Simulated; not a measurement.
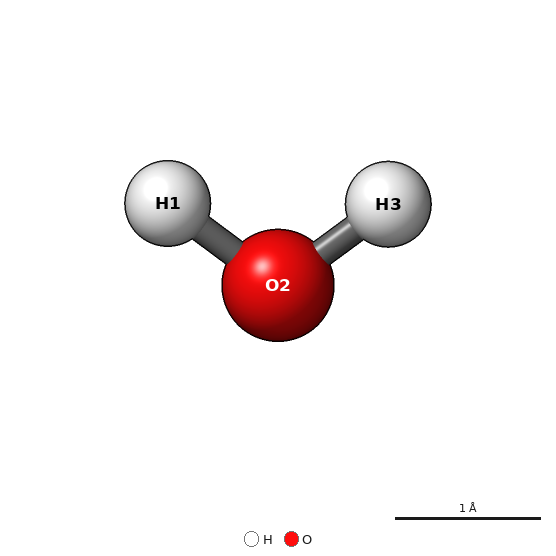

The computed structure is the end point of a PBE0-D4/def2-TZVP optimisation.

What are the angles H1–O2–H3?

```
   angle  degrees
H1–O2–H3    105.1
```

Run time: the PBE0-D4/def2-TZVP relaxation behind this (3 atoms in its input) took 0.5 s of wall time on 4 threads (processor not recorded). The program was a development build.
